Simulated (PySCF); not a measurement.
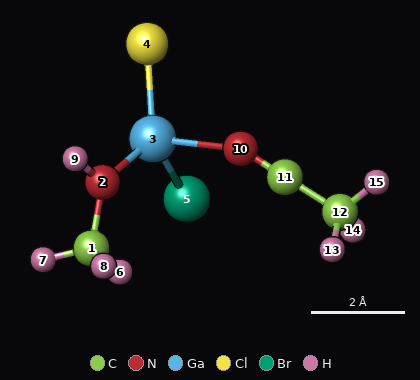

Fig. 1: The starting structure (ball-and-stick view, seen at a tilt; atoms are numbered from 1 in the order of the input). Sticks mark near contacts.

**Geometry relaxation, with input and output: C3H7BrClGaN2 (part 1 of 2)**

- system: C3H7BrClGaN2, SMILES CC#[N+][Ga-]([Cl])([Br])[NH]C
- method: PBE0-D3(BJ)/ma-def2-SVP geometry optimisation, gas phase (PySCF 2.14.0)

The run did not end well.

**The input**
```
{"job": {"xc": "PBE0", "basis": "ma-def2-SVP", "d3": "d3bj", "grid": 1, "kind": "geom"}, "charge": 0, "multiplicity": 1}
C     -1.135701    -0.480671     0.096354
N     -0.100134     0.429522    -0.381472
Ga     1.517361     0.871637     0.373809
Cl     2.975421     1.895893    -0.689006
Br     2.061164    -0.537010     2.094538
H     -0.834087    -0.895012     1.060830
H     -1.291940    -1.312842    -0.598292
H     -2.090208     0.041408     0.230642
H     -0.324468     0.792006    -1.300380
N      0.848281     2.430872     1.769614
C      0.482617     2.677147     2.829733
C      0.047480     2.983874     4.147136
H     -1.030129     2.838531     4.220998
H      0.551126     2.310069     4.842282
H      0.297137     4.016149     4.391528
```

The first line tells a small driver script what to run in PySCF; the rest is the geometry in Å.

Hardware: 1 CPU thread, shared host.

Command:
```bash
OMP_NUM_THREADS=1 python <driver script> task.json out
```

**What the program printed**
```
step   0  E = -5185.55795162  max force = 0.037019
step   1  E = -5185.56406453  max force = 0.004794
step   2  E = -5185.56451788  max force = 0.004113
step   3  E = -5185.56502779  max force = 0.004223
step   4  E = -5185.56527291  max force = 0.003406
step   5  E = -5185.56543854  max force = 0.001757
step   6  E = -5185.56556104  max force = 0.001425
step   7  E = -5185.56570069  max force = 0.001664
step   8  E = -5185.56578618  max force = 0.001612
step   9  E = -5185.56594250  max force = 0.001439
step  10  E = -5185.56608465  max force = 0.001788
step  11  E = -5185.56614871  max force = 0.002005
step  12  E = -5185.56619243  max force = 0.002071
step  13  E = -5185.56606425  max force = 0.004885
step  14  E = -5185.56609460  max force = 0.004052
step  15  E = -5185.56616408  max force = 0.003263
step  16  E = -5185.56607088  max force = 0.003349
step  17  E = -5185.56610254  max force = 0.002827
step  18  E = -5185.56619867  max force = 0.002036
step  19  E = -5185.56627644  max force = 0.001495
step  20  E = -5185.56634305  max force = 0.001099
step  21  E = -5185.56637419  max force = 0.000919
step  22  E = -5185.56639129  max force = 0.000596
step  23  E = -5185.56639302  max force = 0.000654
step  24  E = -5185.56639037  max force = 0.000915
step  25  E = -5185.56639006  max force = 0.000965
step  26  E = -5185.56639068  max force = 0.000958
step  27  E = -5185.56639155  max force = 0.000943
step  28  E = -5185.56639200  max force = 0.000929
step  29  E = -5185.56639251  max force = 0.000925
step  30  E = -5185.56639279  max force = 0.000922
step  31  E = -5185.56639291  max force = 0.000921
step  32  E = -5185.56639295  max force = 0.000917
step  33  E = -5185.56639302  max force = 0.000923
step  34  E = -5185.56639309  max force = 0.000922
step  35  E = -5185.56639314  max force = 0.000923
step  36  E = -5185.56639327  max force = 0.000919
step  37  E = -5185.56639337  max force = 0.000927
step  38  E = -5185.56639354  max force = 0.000924
step  39  E = -5185.56639373  max force = 0.000930
step  40  E = -5185.56639394  max force = 0.000924
step  41  E = -5185.56639409  max force = 0.000936
step  42  E = -5185.56639412  max force = 0.000926
step  43  E = -5185.56639430  max force = 0.000920
step  44  E = -5185.56639445  max force = 0.000919
step  45  E = -5185.56639454  max force = 0.000929
optimisation not converged
```

**Trajectory as extended XYZ (Å, eV, eV/Å), 32 of the 46 frames kept, from step=0 to step=45**
```
15
Properties=species:S:1:pos:R:3:forces:R:3 step=0 energy=-141106.21915
C    -1.1357   -0.4807    0.0964    0.8640   0.6463  -0.1784
N    -0.1001    0.4295   -0.3815   -0.1737  -0.1992  -0.0863
Ga    1.5174    0.8716    0.3738   -1.9036  -0.5079   0.5331
Cl    2.9754    1.8959   -0.6890    1.1102   0.7169  -0.8070
Br    2.0612   -0.5370    2.0945    0.3082  -0.3802   0.3659
H    -0.8341   -0.8950    1.0608   -0.0063  -0.1814   0.2387
H    -1.2919   -1.3128   -0.5983   -0.0946  -0.3015  -0.1179
H    -2.0902    0.0414    0.2306   -0.3199   0.0724   0.0927
H    -0.3245    0.7920   -1.3004    0.1590   0.1222  -0.0497
N     0.8483    2.4309    1.7696    0.3283  -0.3487  -0.6437
C     0.4826    2.6772    2.8297    0.0452   0.2062  -0.2620
C     0.0475    2.9839    4.1471   -0.1554   0.0276   0.4355
H    -1.0301    2.8385    4.2210   -0.3306  -0.0190   0.0856
H     0.5511    2.3101    4.8423    0.1120  -0.1571   0.2698
H     0.2971    4.0161    4.3915    0.0573   0.3034   0.1238
15
Properties=species:S:1:pos:R:3:forces:R:3 step=1 energy=-141106.38549
C    -1.1093   -0.5155    0.0092   -0.0800   0.0471  -0.0141
N    -0.1210    0.4270   -0.4489   -0.0046  -0.0547  -0.0109
Ga    1.4288    0.8447    0.4064   -0.0092   0.2465   0.0475
Cl    2.9666    1.9291   -0.6917   -0.0780  -0.0816   0.0984
Br    2.0778   -0.6181    2.0924    0.0720  -0.0410  -0.0889
H    -0.8068   -0.9385    0.9803   -0.0191  -0.0159  -0.0281
H    -1.2444   -1.3678   -0.6836    0.0079   0.0029   0.0303
H    -2.1026   -0.0454    0.1540    0.0171  -0.0442   0.0165
H    -0.3050    0.8176   -1.3651    0.0553   0.0263  -0.0083
N     0.8230    2.3721    1.8368    0.0419  -0.1851  -0.0093
C     0.4744    2.6921    2.8885    0.0381   0.0375  -0.1302
C     0.0524    3.0510    4.2199   -0.0257   0.0461   0.0575
H    -1.0375    2.9445    4.3072   -0.0221   0.0060   0.0094
H     0.5406    2.3790    4.9402    0.0051  -0.0091   0.0203
H     0.3368    4.0886    4.4415    0.0014   0.0193   0.0099
15
Properties=species:S:1:pos:R:3:forces:R:3 step=3 energy=-141106.41170
C    -1.1214   -0.5502   -0.0619    0.0298  -0.0137  -0.0861
N    -0.1650    0.4589   -0.4413    0.0071   0.0274   0.0667
Ga    1.3860    0.8381    0.4333   -0.0784   0.0202  -0.0214
Cl    2.8762    2.0130   -0.6066    0.1144   0.1100  -0.0968
Br    2.1681   -0.8037    1.8655   -0.0141   0.0166   0.1362
H    -0.7928   -1.0587    0.8576    0.0246   0.0120   0.0105
H    -1.2331   -1.3419   -0.8250   -0.0251  -0.0137  -0.0358
H    -2.1280   -0.1400    0.1419   -0.0356   0.0343  -0.0095
H    -0.3457    0.9346   -1.3181   -0.0564  -0.0710   0.0158
N     0.8321    2.2377    1.9490    0.0205  -0.2171   0.1362
C     0.4999    2.6229    2.9834   -0.0447   0.1714  -0.0086
C     0.0794    3.1186    4.2776    0.0305  -0.0421  -0.0506
H    -1.0186    3.1111    4.3424    0.0263  -0.0149  -0.0155
H     0.4935    2.4737    5.0671   -0.0066   0.0085  -0.0229
H     0.4432    4.1464    4.4221    0.0079  -0.0278  -0.0181
15
Properties=species:S:1:pos:R:3:forces:R:3 step=4 energy=-141106.41837
C    -1.1310   -0.5666   -0.0880    0.0463  -0.0440   0.0111
N    -0.1629    0.4427   -0.4312    0.0116   0.0638  -0.0086
Ga    1.3828    0.8390    0.4499   -0.0906  -0.0178  -0.0252
Cl    2.8632    2.0265   -0.5992    0.0638   0.0709  -0.0699
Br    2.1739   -0.7730    1.9145   -0.0293   0.0063   0.0830
H    -0.8227   -1.0890    0.8310    0.0014  -0.0005   0.0074
H    -1.2328   -1.3459   -0.8662   -0.0071   0.0041  -0.0144
H    -2.1394   -0.1510    0.1002   -0.0098   0.0103  -0.0014
H    -0.3371    0.9183   -1.3088   -0.0046  -0.0131  -0.0121
N     0.8276    2.2299    1.9612    0.0026  -0.1751   0.0968
C     0.4993    2.6272    2.9918   -0.0127   0.1319  -0.0370
C     0.0905    3.1307    4.2841    0.0209  -0.0274  -0.0195
H    -1.0058    3.1090    4.3628    0.0067  -0.0035  -0.0015
H     0.5235    2.4992    5.0738   -0.0016   0.0004  -0.0068
H     0.4448    4.1635    4.4112    0.0026  -0.0064  -0.0018
15
Properties=species:S:1:pos:R:3:forces:R:3 step=6 energy=-141106.42621
C    -1.1242   -0.6114   -0.1533    0.0060  -0.0315   0.0083
N    -0.1779    0.4367   -0.4384   -0.0212   0.0312   0.0165
Ga    1.3416    0.8343    0.4848    0.0472  -0.0157  -0.0433
Cl    2.8244    2.0487   -0.5521   -0.0059   0.0007   0.0042
Br    2.1069   -0.7682    1.9820   -0.0112  -0.0091  -0.0098
H    -0.8214   -1.1594    0.7526   -0.0029   0.0009  -0.0005
H    -1.1902   -1.3617   -0.9638    0.0050   0.0073   0.0053
H    -2.1478   -0.2290    0.0272    0.0091  -0.0014   0.0025
H    -0.3354    0.9210   -1.3142    0.0148  -0.0007  -0.0131
N     0.8036    2.1825    2.0124   -0.0733  -0.0418   0.0350
C     0.4909    2.6321    3.0254    0.0389   0.0581  -0.0270
C     0.1200    3.1808    4.3087    0.0050  -0.0048   0.0139
H    -0.9721    3.1494    4.4269   -0.0054   0.0050   0.0019
H     0.5881    2.5838    5.1050   -0.0009  -0.0032   0.0012
H     0.4674    4.2207    4.3839   -0.0053   0.0050   0.0048
15
Properties=species:S:1:pos:R:3:forces:R:3 step=7 energy=-141106.43001
C    -1.1149   -0.6353   -0.1801   -0.0065  -0.0104  -0.0102
N    -0.1903    0.4393   -0.4391   -0.0145   0.0310   0.0279
Ga    1.3235    0.8290    0.4957    0.0826  -0.0144  -0.0250
Cl    2.8081    2.0663   -0.5166   -0.0205  -0.0093   0.0179
Br    2.0819   -0.7986    1.9706    0.0022  -0.0014  -0.0054
H    -0.8020   -1.1980    0.7132   -0.0001   0.0002  -0.0013
H    -1.1642   -1.3664   -1.0086    0.0018  -0.0027   0.0022
H    -2.1458   -0.2779    0.0080    0.0015  -0.0034  -0.0007
H    -0.3448    0.9324   -1.3108    0.0030  -0.0114  -0.0056
N     0.7913    2.1515    2.0458   -0.0855  -0.0050  -0.0017
C     0.4869    2.6334    3.0460    0.0421   0.0232  -0.0004
C     0.1281    3.2126    4.3198    0.0007   0.0011   0.0062
H    -0.9629    3.1844    4.4496   -0.0024   0.0014  -0.0031
H     0.6037    2.6335    5.1250   -0.0022   0.0002  -0.0014
H     0.4753    4.2542    4.3685   -0.0023   0.0010   0.0006
15
Properties=species:S:1:pos:R:3:forces:R:3 step=9 energy=-141106.43659
C    -1.0846   -0.6843   -0.2148    0.0061   0.0101  -0.0127
N    -0.1960    0.4329   -0.4192   -0.0104   0.0127   0.0079
Ga    1.3172    0.8110    0.5230    0.0395  -0.0175   0.0331
Cl    2.7785    2.1099   -0.4430    0.0020   0.0063   0.0067
Br    2.0905   -0.8448    1.9579    0.0080   0.0019   0.0041
H    -0.7593   -1.2740    0.6561    0.0009  -0.0010   0.0026
H    -1.1035   -1.3792   -1.0747    0.0015  -0.0093  -0.0012
H    -2.1278   -0.3693   -0.0198   -0.0036  -0.0028  -0.0048
H    -0.3462    0.9396   -1.2840    0.0004  -0.0067   0.0008
N     0.7686    2.1004    2.0995   -0.0740   0.0231  -0.0553
C     0.4681    2.6389    3.0713    0.0303  -0.0293   0.0375
C     0.1095    3.2756    4.3180    0.0026   0.0087  -0.0104
H    -0.9804    3.2393    4.4550   -0.0006   0.0000  -0.0038
H     0.5971    2.7414    5.1466   -0.0041   0.0045  -0.0003
H     0.4421    4.3230    4.3153    0.0012  -0.0006  -0.0044
15
Properties=species:S:1:pos:R:3:forces:R:3 step=10 energy=-141106.44046
C    -1.0422   -0.7321   -0.2446    0.0094   0.0161  -0.0101
N    -0.1911    0.4233   -0.3934    0.0044  -0.0094  -0.0098
Ga    1.3195    0.7924    0.5590   -0.0061  -0.0136   0.0699
Cl    2.7521    2.1554   -0.3588    0.0281   0.0137   0.0044
Br    2.1131   -0.8825    1.9593    0.0131  -0.0033   0.0021
H    -0.7086   -1.3430    0.6082   -0.0007   0.0005   0.0038
H    -1.0263   -1.3941   -1.1302    0.0041  -0.0084  -0.0027
H    -2.0978   -0.4600   -0.0529   -0.0033  -0.0006  -0.0085
H    -0.3345    0.9417   -1.2527   -0.0005   0.0016   0.0048
N     0.7463    2.0535    2.1509   -0.0716   0.0349  -0.0920
C     0.4392    2.6411    3.0913    0.0251  -0.0544   0.0658
C     0.0704    3.3358    4.3037    0.0065   0.0134  -0.0187
H    -1.0174    3.2779    4.4489   -0.0022   0.0020  -0.0024
H     0.5766    2.8610    5.1568   -0.0067   0.0067   0.0009
H     0.3746    4.3899    4.2416    0.0006   0.0009  -0.0075
15
Properties=species:S:1:pos:R:3:forces:R:3 step=12 energy=-141106.44339
C    -0.9837   -0.7708   -0.2917    0.0018   0.0061  -0.0046
N    -0.1615    0.4126   -0.3675    0.0258  -0.0143  -0.0160
Ga    1.3303    0.7601    0.6249   -0.0186  -0.0012   0.0660
Cl    2.7620    2.1745   -0.2166    0.0274  -0.0053   0.0137
Br    2.1223   -0.9442    1.9889    0.0147   0.0034  -0.0001
H    -0.6655   -1.4015    0.5528   -0.0047   0.0039   0.0006
H    -0.9165   -1.4018   -1.1976    0.0067  -0.0032  -0.0019
H    -2.0530   -0.5336   -0.1316    0.0024   0.0024  -0.0123
H    -0.2798    0.9479   -1.2204   -0.0014   0.0081   0.0082
N     0.7127    1.9987    2.2147   -0.1065   0.0096  -0.0799
C     0.3805    2.6301    3.1173    0.0888  -0.0306   0.0545
C     0.0020    3.4008    4.2795   -0.0187   0.0115  -0.0184
H    -1.0469    3.1968    4.5361   -0.0046   0.0054   0.0004
H     0.6454    3.1174    5.1249   -0.0088   0.0019  -0.0011
H     0.1255    4.4732    4.0734   -0.0041   0.0023  -0.0090
15
Properties=species:S:1:pos:R:3:forces:R:3 step=13 energy=-141106.43991
C    -0.9419   -0.7709   -0.3688    0.0152  -0.0166   0.0249
N    -0.0936    0.3955   -0.3706   -0.0081   0.0236  -0.0377
Ga    1.3351    0.7240    0.7160    0.0814  -0.0342  -0.0143
Cl    2.8427    2.1119   -0.0480   -0.0530  -0.0217   0.0239
Br    2.0658   -0.9935    2.0975   -0.0089   0.0163   0.0124
H    -0.7045   -1.4119    0.4944   -0.0013  -0.0004   0.0012
H    -0.8150   -1.3987   -1.2708    0.0103  -0.0013   0.0040
H    -2.0158   -0.5132   -0.2933    0.0119   0.0008  -0.0063
H    -0.1552    0.9481   -1.2182    0.0115   0.0172   0.0021
N     0.6657    1.9691    2.2606   -0.2021  -0.0540  -0.0179
C     0.3018    2.6053    3.1475    0.2512   0.0749   0.0083
C    -0.0612    3.4374    4.2706   -0.0993   0.0061  -0.0039
H    -0.8916    2.9823    4.8280   -0.0008  -0.0031  -0.0016
H     0.8079    3.5462    4.9353   -0.0018  -0.0109  -0.0093
H    -0.3665    4.4288    3.9069   -0.0063   0.0034   0.0142
15
Properties=species:S:1:pos:R:3:forces:R:3 step=15 energy=-141106.44262
C    -0.8965   -0.8034   -0.3528   -0.0071   0.0027  -0.0217
N    -0.0790    0.3845   -0.3769    0.0025  -0.0147   0.0346
Ga    1.3391    0.7459    0.7123    0.0811   0.0112  -0.0262
Cl    2.8122    2.1515   -0.0776    0.0120   0.0012   0.0179
Br    2.1000   -0.9345    2.1205   -0.0229   0.0165   0.0072
H    -0.6470   -1.4187    0.5254   -0.0008   0.0019  -0.0001
H    -0.7488   -1.4476   -1.2400    0.0062  -0.0066   0.0011
H    -1.9767   -0.5718   -0.2879    0.0009  -0.0040  -0.0065
H    -0.1487    0.9257   -1.2313    0.0011  -0.0074   0.0023
N     0.6589    2.0044    2.2437   -0.1678  -0.0378  -0.0068
C     0.2921    2.6371    3.1318    0.1161   0.0632   0.0046
C    -0.1101    3.4433    4.2616   -0.0044  -0.0341   0.0102
H    -1.1099    3.1431    4.6046   -0.0057  -0.0026  -0.0143
H     0.6118    3.2964    5.0778   -0.0076   0.0114   0.0105
H    -0.1235    4.5045    3.9760   -0.0037  -0.0011  -0.0128
15
Properties=species:S:1:pos:R:3:forces:R:3 step=16 energy=-141106.44009
C    -0.7965   -0.8555   -0.3675   -0.0076  -0.0010  -0.0456
N    -0.0100    0.3533   -0.3854    0.0038  -0.0158   0.0889
Ga    1.3523    0.7635    0.7554    0.1178   0.0615  -0.0493
Cl    2.8334    2.1751   -0.0066    0.0289   0.0096  -0.0062
Br    2.0951   -0.8595    2.2325   -0.0236  -0.0167  -0.0028
H    -0.5822   -1.4337    0.5446   -0.0017   0.0027   0.0014
H    -0.5803   -1.5250   -1.2213    0.0021  -0.0066   0.0020
H    -1.8840   -0.6524   -0.3725   -0.0024  -0.0010  -0.0023
H    -0.0571    0.8804   -1.2500   -0.0080  -0.0268  -0.0035
N     0.6203    2.0496    2.2358   -0.1722  -0.0372   0.0072
C     0.2289    2.6797    3.1153    0.0427   0.0622   0.0057
C    -0.2282    3.4720    4.2343    0.0462  -0.0577   0.0271
H    -1.2833    3.2514    4.4471   -0.0095   0.0021  -0.0184
H     0.3780    3.2204    5.1169   -0.0120   0.0189   0.0119
H    -0.1125    4.5410    4.0086   -0.0046   0.0057  -0.0161
15
Properties=species:S:1:pos:R:3:forces:R:3 step=17 energy=-141106.44095
C    -0.7576   -0.8732   -0.3635    0.0002  -0.0052  -0.0214
N     0.0194    0.3417   -0.3851   -0.0037   0.0018   0.0541
Ga    1.3678    0.7794    0.7609    0.1154   0.0684  -0.0172
Cl    2.8549    2.1921    0.0128    0.0091  -0.0014  -0.0143
Br    2.0964   -0.8257    2.2628   -0.0058  -0.0305  -0.0020
H    -0.5544   -1.4365    0.5604   -0.0015   0.0026   0.0013
H    -0.5221   -1.5537   -1.2036    0.0037  -0.0021   0.0008
H    -1.8463   -0.6786   -0.3892   -0.0014   0.0003  -0.0026
H    -0.0245    0.8579   -1.2563   -0.0093  -0.0188  -0.0068
N     0.6104    2.0746    2.2264   -0.1454  -0.0328  -0.0156
C     0.2081    2.7004    3.1040    0.0183   0.0157   0.0212
C    -0.2791    3.4742    4.2229    0.0464  -0.0179   0.0164
H    -1.3528    3.2896    4.3656   -0.0090   0.0054  -0.0084
H     0.2638    3.1737    5.1311   -0.0093   0.0087  -0.0006
H    -0.1104    4.5442    4.0380   -0.0077   0.0058  -0.0048
15
Properties=species:S:1:pos:R:3:forces:R:3 step=19 energy=-141106.44568
C    -0.6257   -0.9014   -0.3587    0.0030   0.0020   0.0205
N     0.1314    0.3262   -0.3716   -0.0309   0.0282  -0.0211
Ga    1.4344    0.8172    0.8046    0.0769   0.0198   0.0250
Cl    2.9262    2.2411    0.0916   -0.0309  -0.0089  -0.0013
Br    2.1358   -0.7765    2.3342    0.0096   0.0139  -0.0045
H    -0.4752   -1.4298    0.5953    0.0041  -0.0016   0.0003
H    -0.3281   -1.6052   -1.1589    0.0038  -0.0037   0.0002
H    -1.7130   -0.7236   -0.4596    0.0036  -0.0053  -0.0012
H     0.1040    0.8217   -1.2555    0.0071   0.0037  -0.0027
N     0.5656    2.1078    2.2249   -0.0566  -0.0528  -0.0099
C     0.1104    2.7173    3.0884   -0.0030  -0.0150  -0.0111
C    -0.4632    3.4716    4.1789    0.0064   0.0434  -0.0093
H    -1.5437    3.2777    4.2336    0.0019  -0.0043   0.0083
H     0.0097    3.1709    5.1246    0.0038  -0.0119  -0.0002
H    -0.2950    4.5456    4.0151    0.0013  -0.0075   0.0069
15
Properties=species:S:1:pos:R:3:forces:R:3 step=20 energy=-141106.44749
C    -0.5447   -0.9079   -0.3499    0.0035   0.0074   0.0157
N     0.1999    0.3274   -0.3598   -0.0317   0.0257  -0.0257
Ga    1.4790    0.8400    0.8345    0.0277  -0.0054   0.0143
Cl    2.9565    2.2841    0.1399   -0.0218  -0.0015   0.0003
Br    2.1811   -0.7454    2.3721    0.0087   0.0259  -0.0018
H    -0.4242   -1.4158    0.6193    0.0060  -0.0033   0.0010
H    -0.2128   -1.6247   -1.1249    0.0035  -0.0044   0.0016
H    -1.6291   -0.7424   -0.4933    0.0042  -0.0057   0.0017
H     0.1828    0.8142   -1.2488    0.0132   0.0030  -0.0014
N     0.5373    2.1103    2.2276   -0.0124  -0.0565   0.0142
C     0.0455    2.7094    3.0782   -0.0159   0.0014  -0.0332
C    -0.5793    3.4584    4.1440    0.0027   0.0375  -0.0040
H    -1.6563    3.2400    4.1662    0.0033  -0.0066   0.0095
H    -0.1301    3.1779    5.1073    0.0047  -0.0115  -0.0007
H    -0.4316    4.5346    3.9747    0.0043  -0.0059   0.0084
15
Properties=species:S:1:pos:R:3:forces:R:3 step=22 energy=-141106.44881
C    -0.5157   -0.9023   -0.3424    0.0042  -0.0071  -0.0118
N     0.2160    0.3406   -0.3585   -0.0101   0.0079   0.0187
Ga    1.4945    0.8519    0.8386   -0.0054   0.0112  -0.0164
Cl    2.9472    2.3192    0.1452    0.0087   0.0072   0.0000
Br    2.2194   -0.7237    2.3726    0.0025   0.0001   0.0041
H    -0.3967   -1.3993    0.6327    0.0007  -0.0005   0.0006
H    -0.1705   -1.6245   -1.1069    0.0007  -0.0005   0.0013
H    -1.6005   -0.7506   -0.4957    0.0000   0.0001   0.0017
H     0.2046    0.8216   -1.2508    0.0087  -0.0089  -0.0050
N     0.5263    2.0937    2.2337   -0.0197  -0.0307   0.0161
C     0.0170    2.6919    3.0745   -0.0105   0.0228  -0.0190
C    -0.6207    3.4421    4.1323    0.0208  -0.0030   0.0101
H    -1.6921    3.1995    4.1657   -0.0004   0.0007  -0.0012
H    -0.1593    3.1814    5.0957   -0.0002  -0.0004   0.0006
H    -0.4958    4.5188    3.9503    0.0000   0.0011   0.0003
```

The PBE0-D3(BJ)/ma-def2-SVP geometry optimisation behind this (15 atoms in its input) lasted 11 min of wall time on one thread of AMD EPYC 9R45, with a peak memory of 1.2 GiB. The machine was shared, so the time is rough.
